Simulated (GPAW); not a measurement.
**Property calculation, with input and output: CH5BS**

CH5BS, SMILES BSC, computed with PBE/real-space grid, RKS, scalar-relativistic datasets (GPAW 26.7.0).

The geometry comes from this level: PBE0-D4/def2-TZVP.

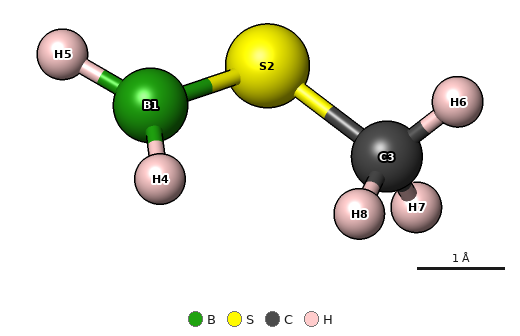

Fig. 1: The input geometry (ball-and-stick view, seen at a tilt; atoms are numbered from 1 in the order of the input). Bond lengths as drawn: B–H 1.19 Å, B–S 1.75 Å, C–H 1.09 Å and C–S 1.81 Å.

## Input (run.py)
```python
import numpy as np
from ase import Atoms
from ase.units import Bohr, Debye
from gpaw import GPAW

# Geometry
positions_bohr = np.array(
              [[ -1.643873,   1.805444,  -1.715871],
               [  1.337548,   1.614015,  -0.300466],
               [  1.401043,  -1.390272,   1.328288],
               [ -3.151685,   0.142296,  -1.493451],
               [ -2.052432,   3.680809,  -2.896761],
               [  1.720785,  -1.060136,   3.335556],
               [  2.947217,  -2.526564,   0.580713],
               [ -0.384559,  -2.373496,   1.056735]])
mol = Atoms(['B', 'S', 'C', 'H', 'H', 'H', 'H', 'H'], positions=positions_bohr * Bohr)
mol.center(vacuum=4.5)

# DFT calculator
calc = GPAW(mode='fd', xc='PBE', h=0.18, maxiter=150, txt='-')
mol.calc = calc

energy = mol.get_potential_energy()
print(f'Energy                  {energy:.5f} eV')
forces = mol.get_forces()
print('Forces (eV/Ang)')
for symbol, f in zip(mol.symbols, forces):
    print(f'{symbol:2} {f[0]:9.4f} {f[1]:9.4f} {f[2]:9.4f}')
dipole = mol.get_dipole_moment() / Debye
print(f'Dipole = {np.linalg.norm(dipole):.3f} D')
homo, lumo = calc.get_homo_lumo()
print(f'HOMO = {homo:.3f} eV')
print(f'LUMO = {lumo:.3f} eV')
print(f'Gap = {lumo - homo:.3f} eV')
```

Run on 1 thread of Intel Xeon (Granite Rapids), 64 GiB of memory available, shared host.

Command:
```bash
OMP_NUM_THREADS=1 python run.py
```

## Log
```
__  _  _
 | _ |_)|_||  |
 |__||  | ||/\| - 26.7.0

units:  Angstrom and eV
cores:  1
OpenMP: False

Versions:
  Python: 3.12.14
  ASE:    3.29.0
  Numpy:  2.5.5
  Scipy:  1.18.1
  Libxc:  7.0.0

        _gpaw.cpython-312-x86_64-linux-gnu.so

Input parameters:
  mode=FD(),
  h=0.18,
  maxiter=150,
  xc=XC(name='PBE')

Diagonalizing LCAO Hamiltonian
Converting LCAO to fd mode
         .-----------------------------.
        /|                             |
       / |                             |
      /  |                             |
     /   |                             |
    /    |                             |
   /     |                             |
  /      |                             |
 *       |                             |
 |       |                             |
 |       |            H                |
 |       |           CS                |
 |       |        BH   H               |
 |       |      H                      |
 |       |                             |
 |       .-----------------------------.
 |      /                             /
 |     /                             /
 |    /                             /
 |   /                             /
 |  /                             /
 | /                             /
 |/                             /
 *-----------------------------*

Atoms  # Å, Bohr magnetons
|   | symbol |        x |        y |        z |    initial magnetic moments |
|---|--------|----------|----------|----------|-----------------------------|
| 0 |      B | 5.297900 | 6.792400 | 5.124900 | ( 0.0000,  0.0000,  0.0000) |
| 1 |      S | 6.875600 | 6.691100 | 5.873900 | ( 0.0000,  0.0000,  0.0000) |
| 2 |      C | 6.909200 | 5.101300 | 6.735800 | ( 0.0000,  0.0000,  0.0000) |
| 3 |      H | 4.500000 | 5.912300 | 5.242600 | ( 0.0000,  0.0000,  0.0000) |
| 4 |      H | 5.081700 | 7.784800 | 4.500000 | ( 0.0000,  0.0000,  0.0000) |
| 5 |      H | 7.078400 | 5.276000 | 7.798000 | ( 0.0000,  0.0000,  0.0000) |
| 6 |      H | 7.727400 | 4.500000 | 6.340200 | ( 0.0000,  0.0000,  0.0000) |
| 7 |      H | 5.964300 | 4.581000 | 6.592100 | ( 0.0000,  0.0000,  0.0000) |

Unit cell  # Å
| periodic |         x |         y |         z |   lengths |    angles |
|----------|-----------|-----------|-----------|-----------|-----------|
|       no | 12.227400 |  0.000000 |  0.000000 | 12.227400 | 90.000000 |
|       no |  0.000000 | 12.284800 |  0.000000 | 12.284800 | 90.000000 |
|       no |  0.000000 |  0.000000 | 12.298000 | 12.298000 | 90.000000 |

Number of symmetries: 1
Symmetry operations  # r_c * U_cc + t_c -> r_c
|   | kind |            matrix            |
|---|------|------------------------------|
| 0 |  E   |  1, 0, 0,  0, 1, 0,  0, 0, 1 |

BZ-sampling:
  Number of BZ points: 1
  Number of IBZ points: 1

  Monkhorst-Pack size: [1, 1, 1]
  Monkhorst-Pack shift: [0, 0, 0]

K-points  # in reciprocal-cell coordinates
|   |                                coordinates |     weight |
|---|--------------------------------------------|------------|
| 0 | (  0.00000000,   0.00000000,   0.00000000) | 1.00000000 |

Uniform wave function grid shape: (np.int64(67), np.int64(67), np.int64(67))
Spin-components: 1 (collinear spins)
Bands:           15
Projectors:      30
Spin-degeneracy: 2
Datatype:        float64

  Storage: CPU
  Wave functions: 36_091_560 bytes (36_091_560 per core)

Parallelization:
  kpt:    1
  domain: 1
  band:   1

Density:
  Valence electrons: 18.0
  Components: 1
  Grid points: [68 68 68]
  Charge: 0.0  # |e|

Potential:
  Grid points: [68 68 68]

species:
  B:
    name:    Boron
    Z:       5.0
    valence: 3
    core:    2
    charge:  0.0  # [|e|]
    file:    B.PBE.gz
    compensation charges:
      type: gauss
      rc: 0.20  # [Å]
      lmax: 2
    cutoffs:
      filter: 1.14  # [Å]
      core: 1.38  # [Å]
    projectors
    | kind |    occ | energy [eV] | rcut [Å] |
    |------|--------|-------------|----------|
    |   2s |  2.000 |      -9.443 |    0.635 |
    |   2p |  1.000 |      -3.606 |    0.635 |
    |    s |        |      17.768 |    0.635 |
    |    p |        |      23.605 |    0.635 |
    |    d |        |       0.000 |    0.635 |

    Using partial waves for B as LCAO basis

  S:
    name:    Sulfur
    Z:       16.0
    valence: 6
    core:    10
    charge:  0.0  # [|e|]
    file:    S.PBE.gz
    compensation charges:
      type: gauss
      rc: 0.24  # [Å]
      lmax: 2
    cutoffs:
      filter: 1.77  # [Å]
      core: 1.66  # [Å]
    projectors
    | kind |    occ | energy [eV] | rcut [Å] |
    |------|--------|-------------|----------|
    |   3s |  2.000 |     -17.254 |    0.974 |
    |   3p |  4.000 |      -7.008 |    0.979 |
    |    s |        |       9.957 |    0.974 |
    |    p |        |      20.203 |    0.979 |
    |    d |        |       0.000 |    0.900 |

    Using partial waves for S as LCAO basis

  C:
    name:    Carbon
    Z:       6.0
    valence: 4
    core:    2
    charge:  0.0  # [|e|]
    file:    C.PBE.gz
    compensation charges:
      type: gauss
      rc: 0.20  # [Å]
      lmax: 2
    cutoffs:
      filter: 1.14  # [Å]
      core: 1.14  # [Å]
    projectors
    | kind |    occ | energy [eV] | rcut [Å] |
    |------|--------|-------------|----------|
    |   2s |  2.000 |     -13.751 |    0.635 |
    |   2p |  2.000 |      -5.284 |    0.635 |
    |    s |        |      13.461 |    0.635 |
    |    p |        |      21.927 |    0.635 |
    |    d |        |       0.000 |    0.635 |

    Using partial waves for C as LCAO basis

  H:
    name:    Hydrogen
    Z:       1.0
    valence: 1
    core:    0
    charge:  0.0  # [|e|]
    file:    H.PBE.gz
    compensation charges:
      type: gauss
      rc: 0.15  # [Å]
      lmax: 2
    cutoffs:
      filter: 0.85  # [Å]
      core: 0.53  # [Å]
    projectors
    | kind |    occ | energy [eV] | rcut [Å] |
    |------|--------|-------------|----------|
    |   1s |  1.000 |      -6.494 |    0.476 |
    |    s |        |      20.717 |    0.476 |
    |    p |        |       0.000 |    0.476 |

    Using partial waves for H as LCAO basis

Reference energy: -12617.188391  # eV

eigensolver:
  PPCG
  Converge bands: occupied
  niter=2

density mixing:
  MSR1-Mixer
  Pratt-step length: 0.05
  Maximum mixing coefficient: 0.75
  Old densities: 10
  SVD Regularization: 0.005
  Good broyden scale: 1.0
  Trust region scale: 1.0
  Backstep threshold: 4.0
  History deletion threshold: 6.0
  Fourier metric: weight=20.0, sigma=0.015

occupation numbers:
  # Zero width

FastPoissonSolver using
    Stencil: 6*3+1=19 point O(h^6) finite-difference Laplacian
    FFT axes: []
    FST axes: [np.int64(0), np.int64(1), np.int64(2)]

xc functional:
  name: PBE with 2 nearest neighbor stencil
interpolation: tri-quintic # 5. degree polynomial

Initialization done in: 2.755 s

convergence criteria:
- Maximum [total energy] change in last 3 cyles: 0.0005 eV / valence electron
- Maximum integral of absolute [dens]ity change: 0.0001 electrons / valence electron
- Maximum integral of absolute [eigenst]ate change: 4e-08 eV^2 / valence electron
maximum number of iterations: 150

SCF iterations
|iter     |     time |      energy | eigst |  dens |
|---------|----------|-------------|-------|-------|
|iter:   1| 00:00:03 |  -41.379989 | +1.23 |       |
|iter:   2| 00:00:05 |  -40.830540 | +0.11 | -0.60 |
|iter:   3| 00:00:06 |  -37.848684 | +0.53 | -0.63 |
|iter:   4| 00:00:08 |  -37.726551 | +0.05 | -1.23 |
|iter:   5| 00:00:09 |  -37.728407 | -0.98 | -1.66 |
|iter:   6| 00:00:11 |  -37.729442c| -1.76 | -2.05 |
|iter:   7| 00:00:12 |  -37.730039c| -2.57 | -2.36 |
|iter:   8| 00:00:14 |  -37.730091c| -3.25 | -2.95 |
|iter:   9| 00:00:15 |  -37.730092c| -4.19 | -3.53 |
|iter:  10| 00:00:17 |  -37.730093c| -4.89 | -4.06c|
|iter:  11| 00:00:18 |  -37.730093c| -5.75 | -4.54c|
|iter:  12| 00:00:20 |  -37.730094c| -6.30 | -4.97c|
|iter:  13| 00:00:21 |  -37.730094c| -7.08 | -5.31c|
|iter:  14| 00:00:22 |  -37.730094c| -7.50c| -5.79c|

Converged in 14 steps
SCF loop duration: 20.028 s (1.431 s/step)
Energy contributions relative to reference atoms: (reference = -12617.188391)

Energy contributions:
  Kinetic:          38.723092
  Coulomb:         -42.847473
  Zero:              0.211032
  External:          0.000000
  Xc:              -33.816745
  Entropy:           0.000000
  Spinorbit:         0.000000
  ----------------------------
  Free energy:     -37.730094
  Extrapolated:    -37.730094

dipole moment: (0.096202, -0.304988, 0.204870)  # |e|*Ang

Fermi level: -4.401
Eigenvalues  # (at kpt = [0.000, 0.000, 0.000])
| band index |      eig [eV] | occ [0-2] |
|------------|---------------|-----------|
|          0 |       -19.806 |     2.000 |
|          1 |       -16.327 |     2.000 |
|          2 |       -12.145 |     2.000 |
|          3 |       -10.752 |     2.000 |
|          4 |       -10.675 |     2.000 |
|          5 |        -9.712 |     2.000 |
|          6 |        -8.200 |     2.000 |
|          7 |        -7.410 |     2.000 |
|          8 |        -6.756 |     2.000 |
|          9 |        -2.045 |     0.000 |
|         10 |        -0.545 |     0.000 |
|         11 |        -0.008 |     0.000 |
|         12 |         0.442 |     0.000 |
|         13 |         0.644 |     0.000 |
|         14 |         0.777 |     0.000 |

Gap: 4.710 eV
Transition (v -> c):
  (s=0, k=0, n=8, [0.00, 0.00, 0.00]) -> (s=0, k=0, n=9, [0.00, 0.00, 0.00])
No difference between direct/indirect transitions
vacuum-level: 0.000  # V
Energy                  -37.73009 eV

Forces  # eV/Ang
|        x |        y |        z |
|----------|----------|----------|
| -0.05621 |  0.01404 | -0.04166 |  # B    0
|  0.11015 |  0.24504 | -0.08608 |  # S    1
| -0.00416 | -0.07949 |  0.05289 |  # C    2
| -0.07956 | -0.08243 |  0.01222 |  # H    3
| -0.01322 |  0.10846 | -0.06123 |  # H    4
|  0.04072 |  0.02641 |  0.21794 |  # H    5
|  0.16712 | -0.13119 | -0.06591 |  # H    6
| -0.18677 | -0.11508 | -0.02210 |  # H    7

Force computation time: 0.049  # s
Forces (eV/Ang)
B    -0.0562    0.0140   -0.0417
S     0.1101    0.2450   -0.0861
C    -0.0042   -0.0795    0.0529
H    -0.0796   -0.0824    0.0122
H    -0.0132    0.1085   -0.0612
H     0.0407    0.0264    0.2179
H     0.1671   -0.1312   -0.0659
H    -0.1868   -0.1151   -0.0221
Dipole = 1.824 D
HOMO = -6.756 eV
LUMO = -2.045 eV
Gap = 4.710 eV
```

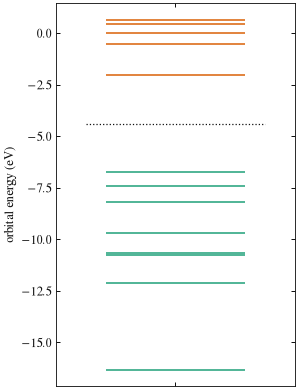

Fig. 2: Orbital energies near the frontier; the dotted line parts filled from empty levels, and levels within 0.02 eV of each other stand side by side. Highest filled −6.76 eV, lowest empty −2.05 eV, 4.71 eV apart.

## Results in brief

```json
{"quantity": "outcome", "value": "converged"}
{"quantity": "energy relative to the program's reference atoms", "value": "−37.7301 eV"}
{"quantity": "largest force", "value": "0.282 eV/Å"}
{"quantity": "HOMO", "value": "−6.76 eV"}
{"quantity": "LUMO", "value": "−2.05 eV"}
{"quantity": "dipole moment", "value": "1.82 D"}
{"quantity": "wall time", "value": "23 s"}
{"quantity": "peak memory", "value": "0.76 GiB"}
```
